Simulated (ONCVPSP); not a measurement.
**Sn: generating and testing an ONCV potential**

Aim: build the potential from the settings below, then test how well it stands in for the atom: other configurations, scattering, ghost states and the plane-wave cutoff that it needs.

Program: ONCVPSP 4.0.1.1 (patched build). Reference atom: PBEsol, scalar-relativistic, spherical and spin-unpolarised. All values are calculated.

### 1 The design

Typed settings, in words:

```json
{"element": "tin (Sn, Z = 50)", "type": "optimised norm-conserving Vanderbilt (ONCV)", "frozen core": "[Ar] 3d10", "valence charge": "22", "reference configuration": "4s2 4p6 4d10 5s2 5p0.5 (charge +1.5)", "partial waves": "4s+5s: rc 1.25 bohr, ncon 4, nbas 8, qcut 8.3 1/bohr, 2 projectors; 4p+5p: rc 1.75 bohr, ncon 4, nbas 8, qcut 7.8 1/bohr, 2 projectors; 4d: rc 1.70 bohr, ncon 4, nbas 9, qcut 8 1/bohr, 2 projectors, debl 2 Ha", "local potential": "polynomial inside 0.95 bohr (lpopt 4, dvloc0 0 Ha)", "core correction": "Teter function, fcfact 5, rcfact 1.75"}
```

An earlier all-electron run gives the scale for the radii.

All-electron outer shells of the reference configuration (PBEsol, scalar-relativistic, ld1.x):

```tsv
shell	level (eV)	outermost node (bohr)	outermost maximum (bohr)
3p	-711.11	0.14	0.30
3d	-486.02	–	0.25
4s	-146.34	0.40	0.74
4p	-102.16	0.41	0.79
4d	-38.34	0.39	0.88
5s	-21.92	0.98	1.97
5p	-13.94	1.08	2.37
```

### 2 The generation run

Contents of Sn.dat:

```
# ATOM AND REFERENCE CONFIGURATION
# atsym  z   nc   nv     iexc    psfile
  Sn 50.00    6    5  -116133      upf
#
#   n    l    f
    1    0    2.00
    2    0    2.00
    2    1    6.00
    3    0    2.00
    3    1    6.00
    3    2   10.00
    4    0    2.00
    4    1    6.00
    4    2   10.00
    5    0    2.00
    5    1    0.50
#
# PSEUDOPOTENTIAL AND OPTIMIZATION
# lmax
    2
#
#   l,   rc,      ep,       ncon, nbas, qcut
    0    1.25    0.00    4    8    8.30
    1    1.75    0.00    4    8    7.80
    2    1.70    0.00    4    9    8.00
#
# LOCAL POTENTIAL
# lloc, lpopt,  rc(5),   dvloc0
    4    4    0.95    0.00
#
# VANDERBILT-KLEINMAN-BYLANDER PROJECTORs
# l, nproj, debl
    0    2    1.80
    1    2    0.30
    2    2    2.00
#
# MODEL CORE CHARGE
# icmod, fcfact, rcfact
    3    5.00    1.75
#
# LOG DERIVATIVE ANALYSIS
# epsh1, epsh2, depsh
   -7.00    5.00    0.04
#
# OUTPUT GRID
# rlmax, drl
    6.00    0.01
#
# TEST CONFIGURATIONS
# ncnf
    4
# nvcnf
#   n    l    f
    5
    4    0    2.00
    4    1    6.00
    4    2   10.00
    5    0    2.00
    5    1    2.00
#
    5
    4    0    2.00
    4    1    6.00
    4    2   10.00
    5    0    2.00
    5    1    1.00
#
    5
    4    0    2.00
    4    1    6.00
    4    2   10.00
    5    0    2.00
    5    1    0.00
#
    5
    4    0    2.00
    4    1    6.00
    4    2   10.00
    5    0    1.00
    5    1    3.00
#
```

Run with:

```console
$ oncvpsp.x < Sn.dat > Sn.out
```

The output, Sn.out (without the consistency checks and plot data):

```text
ONCVPSP  (Optimized Norm-Conservinng Vanderbilt PSeudopotential)
scalar-relativistic version 4.0.1.1, modified

#   n    l    f        energy (Ha)
    1    0    2.00    -1.0661612E+03
    2    0    2.00    -1.6135549E+02
    2    1    6.00    -1.4492136E+02
    3    0    2.00    -3.1502444E+01
    3    1    6.00    -2.6132862E+01
    3    2   10.00    -1.7860781E+01
    4    0    2.00    -5.3780628E+00
    4    1    6.00    -3.7544195E+00
    4    2   10.00    -1.4090545E+00
    5    0    2.00    -8.0574838E-01
    5    1    0.50    -5.1246549E-01

Reference configufation results
  iterations    27
  all-electron total energy (Ha)   -6.17397699D+03

Begin loop to  construct optimized pseudo wave functions
and semi-local pseudopoentials for all angular momenta

Calculating optimized projector #   1

 for l=   0

    Fraction of norm inside rc  0.927893
    Optimizing pswf for qcut=   8.30 a_B^-1,  ecut=  34.48 Ha
    Residual kinetic energy error=  2.45D-04 Ha

    Energy error per electron        Cutoff
         Ha          eV             Ha
         0.01000     0.27211       24.39
         0.00100     0.02721       30.55
         0.00010     0.00272       64.66
         0.00001     0.00027      117.21

Calculating optimized projector #   2

 for l=   0

    Fraction of norm inside rc  0.065771
    Optimizing pswf for qcut=   8.30 a_B^-1,  ecut=  34.48 Ha
    Residual kinetic energy error=  2.05D-04 Ha

    Energy error per electron        Cutoff
         Ha          eV             Ha
         0.01000     0.27211       21.68
         0.00100     0.02721       29.80
         0.00010     0.00272       40.67
         0.00001     0.00027      121.92

Calculating optimized projector #   1

 for l=   1

    Fraction of norm inside rc  0.986856
    Optimizing pswf for qcut=   7.81 a_B^-1,  ecut=  30.50 Ha
    Residual kinetic energy error=  2.26D-06 Ha

    Energy error per electron        Cutoff
         Ha          eV             Ha
         0.01000     0.27211       18.33
         0.00100     0.02721       22.49
         0.00010     0.00272       25.82
         0.00001     0.00027       28.92

Calculating optimized projector #   2

 for l=   1

    Fraction of norm inside rc  0.124561
    Optimizing pswf for qcut=   7.81 a_B^-1,  ecut=  30.50 Ha
    Residual kinetic energy error=  7.35D-07 Ha

    Energy error per electron        Cutoff
         Ha          eV             Ha
         0.01000     0.27211       14.95
         0.00100     0.02721       19.98
         0.00010     0.00272       24.16
         0.00001     0.00027       27.36

   Wellstate for l =  2  n =  6
     eigenvalue =   0.5909
     asymptotic potential =   1.0909
     half-point radius =  4.9411

Calculating optimized projector #   1

 for l=   2

    Fraction of norm inside rc  0.901205
    Optimizing pswf for qcut=   8.00 a_B^-1,  ecut=  31.98 Ha
    Residual kinetic energy error=  7.24D-05 Ha

    Energy error per electron        Cutoff
         Ha          eV             Ha
         0.01000     0.27211       23.42
         0.00100     0.02721       27.69
         0.00010     0.00272       31.44
         0.00001     0.00027       96.69

Calculating optimized projector #   2

 for l=   2

    Fraction of norm inside rc  0.052286
    Optimizing pswf for qcut=   8.00 a_B^-1,  ecut=  31.98 Ha
    Residual kinetic energy error=  4.71D-05 Ha

    Energy error per electron        Cutoff
         Ha          eV             Ha
         0.01000     0.27211       20.37
         0.00100     0.02721       26.15
         0.00010     0.00272       30.56
         0.00001     0.00027       47.84

Construct Vanderbilt / Kleinmman-Bylander projectors

B matrix Hermiticity error, ll=   0
   1   2    9.0874E-04

  Orthonormal projector coefficients  1.4838E+01  3.1335E+00

B matrix Hermiticity error, ll=   1
   1   2    4.5188E-04

  Orthonormal projector coefficients  6.6815E+00  1.5833E+00

B matrix Hermiticity error, ll=   2
   1   2   -1.9582E-04

  Orthonormal projector coefficients  1.5919E+01 -1.5793E+00

Model core correction analysis
  based on d2Exc/dn_idn_j

d2excae - all-electron derivatives

   -3.435973D-02   -3.136236D-02   -2.340548D-02   -2.821870D-03
   -1.755127D-03
   -3.136248D-02   -2.964756D-02   -2.356755D-02   -3.372151D-03
   -1.894498D-03
   -2.340567D-02   -2.356765D-02   -2.225661D-02   -7.659765D-03
   -4.346482D-03
   -2.821810D-03   -3.371949D-03   -7.658701D-03   -3.282834D-02
   -3.104241D-02
   -1.755107D-03   -1.894361D-03   -4.345165D-03   -3.103850D-02
   -3.657088D-02

d2excps - pseudofunction derivatives with no core correction

   -4.409037D-02   -3.684121D-02   -2.382923D-02   -4.164985D-03
   -2.386551D-03
   -3.684203D-02   -3.397973D-02   -2.480272D-02   -4.111836D-03
   -2.368053D-03
   -2.382944D-02   -2.480283D-02   -2.417277D-02   -7.660547D-03
   -4.378180D-03
   -4.165348D-03   -4.111674D-03   -7.659492D-03   -3.298149D-02
   -3.110930D-02
   -2.386644D-03   -2.367940D-03   -4.376864D-03   -3.110538D-02
   -3.661157D-02

rms 2nd derivative error    2.731767E-03

rmatch, rhocmatch    0.5512   36.8626

Teter function model core charge with specified parameters

d2excps - pseudofunction derivatives with core correction

   -2.556878D-02   -2.397121D-02   -1.815894D-02   -2.319330D-03
   -1.380681D-03
   -2.397121D-02   -2.353250D-02   -1.974392D-02   -2.972731D-03
   -1.598985D-03
   -1.815890D-02   -1.974387D-02   -2.125573D-02   -7.271744D-03
   -4.061066D-03
   -2.319237D-03   -2.972518D-03   -7.270688D-03   -3.276685D-02
   -3.100456D-02
   -1.380633D-03   -1.598834D-03   -4.059748D-03   -3.100064D-02
   -3.654628D-02

rms 2nd derivative error    3.526944E-03

Pseudoatom total energy -212.942510

Diagnostic tests using Vanderbilt-Kleinman-Bylander pseudopotentials
  1 or more projectors used as specified by nproj input data

   l    rcore       rmatch      e in        delta e   norm test  slope test

   0   1.2509449   1.2889263  -5.3780628   0.0000039   1.0002729   1.0002651
   0   1.2509449   1.2889263  -0.8057484   0.0000188   1.0000825   1.0000683

   1   1.7592318   1.8126459  -3.7544195   0.0000082   1.0002234   1.0002059
   1   1.7592318   1.8126459  -0.5124655   0.0000052   1.0000362   1.0000238

   2   1.7073917   1.7592318  -1.4090545  -0.0000055   1.0001487   1.0001606
   2   1.7073917   1.7592318   0.5909455   0.0000256   1.0002056   1.0002056

 Testing for bound ghosts
   n   l    E NL Schr. Eq   E Basis Diag.   E Cutoff

   1   0       -5.378059       -5.378058    168.83
   2   0       -0.805730       -0.724973    168.83

   2   1       -3.754411       -3.754409     98.85
   3   1       -0.512460       -0.491270     98.85

   3   2       -1.409060       -1.409036    152.50

 Testing for highly-localized positive-energy ghosts
       l    <radius>/rc     E Basis Diag.   E Cutoff

       0        0.994424       13.925398    168.83  WARNING - GHOST(+)

       2        0.411526       31.435927    152.50  WARNING - GHOST(+)

Test configuration 0

   n   l     f        eae           eps        diff
   1   0  2.0000-1066.16119422
   2   0  2.0000 -161.35548522
   2   1  6.0000 -144.92135610
   3   0  2.0000  -31.50244404
   3   1  6.0000  -26.13286227
   3   2 10.0000  -17.86078060
   4   0  2.0000   -5.37806283   -5.37805897    3.86D-06
   4   1  6.0000   -3.75441953   -3.75441133    8.19D-06
   4   2 10.0000   -1.40905449   -1.40905996   -5.47D-06
   5   0  2.0000   -0.80574838   -0.80572956    1.88D-05
   5   1  0.5000   -0.51246549   -0.51246027    5.22D-06

    Total energies and differences
      AE_ref= -6.17397699D+03  AE_tst= -6.17397699D+03  dif=  0.00D+00
      PS_ref= -2.12942510D+02  PS_tst= -2.12942510D+02  dif=  1.05D-12
      PSP excitation error= -1.05D-12

Test configuration 1

   n   l     f        eae           eps        diff
   1   0  2.0000-1065.69347824
   2   0  2.0000 -160.89059943
   2   1  6.0000 -144.45613940
   3   0  2.0000  -31.03828804
   3   1  6.0000  -25.66868241
   3   2 10.0000  -17.39668670
   4   0  2.0000   -4.91501716   -4.91435235    6.65D-04
   4   1  6.0000   -3.29141499   -3.29096996    4.45D-04
   4   2 10.0000   -0.94784630   -0.94777046    7.58D-05
   5   0  2.0000   -0.38937506   -0.38934707    2.80D-05
   5   1  2.0000   -0.13629713   -0.13629212    5.02D-06

    Total energies and differences
      AE_ref= -6.17397699D+03  AE_tst= -6.17445273D+03  dif= -4.76D-01
      PS_ref= -2.12942510D+02  PS_tst= -2.13418351D+02  dif= -4.76D-01
      PSP excitation error=  1.02D-04

Test configuration 2

   n   l     f        eae           eps        diff
   1   0  2.0000-1065.99041963
   2   0  2.0000 -161.18606604
   2   1  6.0000 -144.75178297
   3   0  2.0000  -31.33337835
   3   1  6.0000  -25.96378595
   3   2 10.0000  -17.69174331
   4   0  2.0000   -5.20958599   -5.20925152    3.34D-04
   4   1  6.0000   -3.58598489   -3.58576091    2.24D-04
   4   2 10.0000   -1.24153490   -1.24150238    3.25D-05
   5   0  2.0000   -0.65725532   -0.65722600    2.93D-05
   5   1  1.0000   -0.37793877   -0.37792922    9.55D-06

    Total energies and differences
      AE_ref= -6.17397699D+03  AE_tst= -6.17419923D+03  dif= -2.22D-01
      PS_ref= -2.12942510D+02  PS_tst= -2.13164794D+02  dif= -2.22D-01
      PSP excitation error=  5.03D-05

Test configuration 3

   n   l     f        eae           eps        diff
   1   0  2.0000-1066.34438910
   2   0  2.0000 -161.53686060
   2   1  6.0000 -145.10293374
   3   0  2.0000  -31.68334140
   3   1  6.0000  -26.31377313
   3   2 10.0000  -18.04164109
   4   0  2.0000   -5.55811708   -5.55857424   -4.57D-04
   4   1  6.0000   -3.93439093   -3.93468245   -2.92D-04
   4   2 10.0000   -1.58772769   -1.58778787   -6.02D-05
   5   0  2.0000   -0.96138521   -0.96139064   -5.43D-06

    Total energies and differences
      AE_ref= -6.17397699D+03  AE_tst= -6.17368576D+03  dif=  2.91D-01
      PS_ref= -2.12942510D+02  PS_tst= -2.12651203D+02  dif=  2.91D-01
      PSP excitation error= -7.22D-05

Test configuration 4

   n   l     f        eae           eps        diff
   1   0  2.0000-1065.75073663
   2   0  2.0000 -160.94662665
   2   1  6.0000 -144.51208192
   3   0  2.0000  -31.09506810
   3   1  6.0000  -25.72543363
   3   2 10.0000  -17.45332886
   4   0  2.0000   -4.97198038   -4.97198292   -2.54D-06
   4   1  6.0000   -3.34816865   -3.34802488    1.44D-04
   4   2 10.0000   -1.00226317   -1.00219932    6.39D-05
   5   0  1.0000   -0.42129580   -0.42130714   -1.13D-05
   5   1  3.0000   -0.15935141   -0.15934726    4.15D-06

    Total energies and differences
      AE_ref= -6.17397699D+03  AE_tst= -6.17419517D+03  dif= -2.18D-01
      PS_ref= -2.12942510D+02  PS_tst= -2.13160772D+02  dif= -2.18D-01
      PSP excitation error=  8.23D-05
```

Wall time 6.3 s (1 thread of Neoverse-N1, shared host).

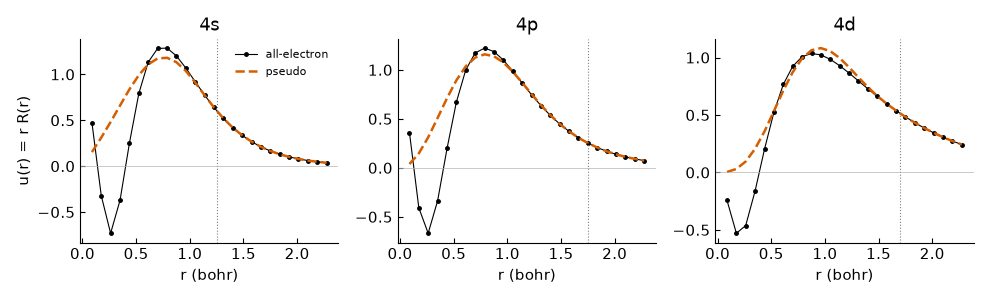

Bound waves of the atom and their pseudo partners (4s, 4p, 4d), with the matching radii dotted. The curves join 26 sampled radii, too few to resolve the innermost nodes.

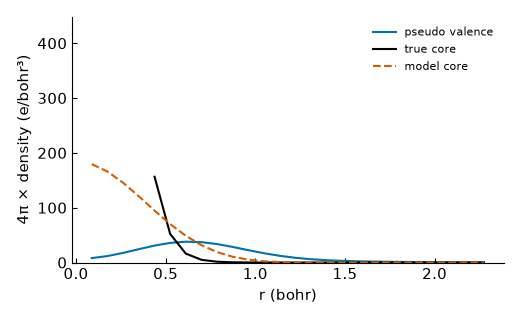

Valence density, true core and model core. The true core is left out near the nucleus, where the program caps it.

### 3 Transferability, from the output's test configurations

The tests as a table, with energies relative to 4s2 4p6 4d10 5s2 5p0.5.

| valence configuration | charge | ΔE all-electron (eV) | error AE − PS (meV) |
| --- | --- | --- | --- |
| 4s2 4p6 4d10 5s2 5p2 | 0 | -12.946 | +2.8 |
| 4s2 4p6 4d10 5s2 5p1 | +1 | -6.047 | +1.4 |
| 4s2 4p6 4d10 5s2 5p0 | +2 | 7.925 | -2.0 |
| 4s2 4p6 4d10 5s1 5p3 | 0 | -5.937 | +2.2 |

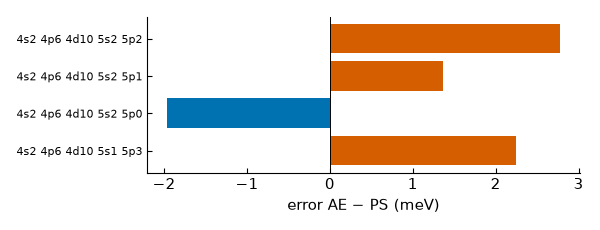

Error of the potential in each test configuration.

### 4 Logarithmic derivatives

Taken from the files of the generation run. The phase is arctan(r·R′/R) of the radial function R, unwrapped, with energies in Ha. A pole is an energy at which the radial function vanishes at the test radius. The pseudo phase is shifted by a multiple of π to meet the all-electron one at the reference energy. Levels narrower than the energy grid can be missing from the poles. The last column is the largest difference on the grid between −0.5 and +0.5 Ha.

```tsv
channel	radius (bohr)	reference (Ha)	poles AE	poles PS	window around the reference with phases within 0.05 rad (Ha)	largest difference near zero (rad)
s	1.27	-0.81	-4.37	-4.37	the whole range	0.000
p	1.78	-0.51	-3.62, 3.87	-3.62, 3.85	the whole range	0.000
d	1.73	-1.41	-0.96	-0.96	the whole range	0.000
```

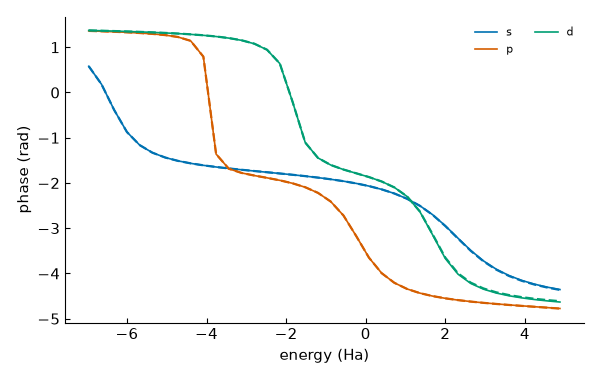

Phases by channel: all-electron solid, pseudo dashed.

### 5 Plane-wave cutoff and ghosts

Read off the output, the cutoffs (Ha) at which the residual kinetic energy of the hardest occupied pseudo-wave falls to 1 and 0.1 mHa per electron: 31 Ha and 65 Ha.

The program's own ghost test: no bound ghost flagged; GHOST(+) flagged for s at 378.9 eV, d at 855.4 eV.

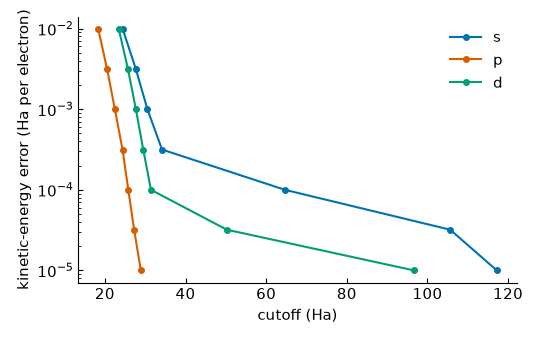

Convergence profile of the first projector's wave in each channel.

### 6 Results

```
                                                quantity                               value
  cutoffs for 1 and 0.1 mHa per electron, occupied waves                     31 Ha and 65 Ha
                                            bound ghosts                          none found
                                          GHOST(+) flags            s at 379 eV, d at 855 eV
                            largest test error (AE − PS)  +2.8 meV, for 4s2 4p6 4d10 5s2 5p2
largest phase difference near zero energy, channels read                           0.000 rad
 rms error of d²Exc/dn², without and with the model core                   2.73 and 3.53 mHa
```

**Reading.** By total energies transferability is very good: the largest error is 2.8 meV on 12.9 eV, for 4s2 4p6 4d10 5s2 5p2. The potential is of middling hardness: the looser tolerance needs 31 Ha. The program's ghost test flags no bound state. Near zero energy the phases of the channels with partial waves agree within 0.001 rad. The program also flags highly localised states, GHOST(+) (s, d). All of this concerns the isolated atom, not yet a solid.
